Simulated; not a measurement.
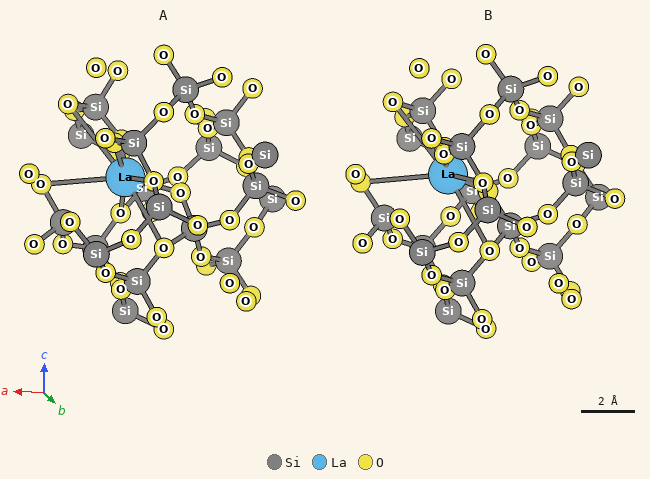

Two geometries of a defect cell of composition Si23LaO47 (cell charge −1), drawn at one scale. One is the start of a relaxation, the other its converged end. The picture is a ball-and-stick view of the atoms within 5.8 Å of the atom that moves most (axes of the cell of the calculation, reduced to other axes (origin shifted)), seen from a free direction. Lengths and directions refer to the drawn axes.

Method: DFT, PBEsol, PAW, plane waves. Set-up: plane-wave cutoff 420 eV; k-point mesh 1 × 1 × 1; mesh shifted by (0.25, 0.25, 0.25); collinear spin; atoms relaxed in a fixed cell; force threshold 0.03 eV/Å; at most 80 steps.

Question: Which of the two is the end point?

Answer: Structure A is the relaxed one. The largest moves, 0.71 Å, are those of O atoms. Largest moves by element: O 0.71 Å, Si 0.36 Å, La 0.25 Å. The lattice vectors keep their values. Some distances before and after: La–O 1.593 → 2.171 Å, La–O 1.647 → 2.197 Å, La–O 1.657 → 2.183 Å, La–O 3.635 → 3.301 Å. Bond angles that change, for instance: Si–O–La 143.2° → 121.7°, Si–O–La 146.5° → 126.4°, Si–O–Si 143.2° → 127.1°. After 9 accepted moves (13 points after the start) the energy has fallen by 18.083 eV per cell of the calculation. The largest force component goes from 27 to 0.023 eV/Å. The line search rejected the trial steps at points 5, 9, 11, 12 of the run. The program noted that the starting moments weren't kept.

Limits of the set-up: the cell is charged, on a uniform background, and energies carry no finite-size correction.

Timing: a run of the PBEsol relaxation behind this (71 atoms in its input) took 12 s on one NVIDIA GB200 GPU, with 8 threads of Arm Neoverse V2. Command: `dft run in.yaml --threads 8 --pin off --max-ram 118750MiB --runs-dir r --events-out ev --progress --plain --backend cuda --devices 0, --max-vram 170GiB`. The host was shared with other jobs. The program was a development build.
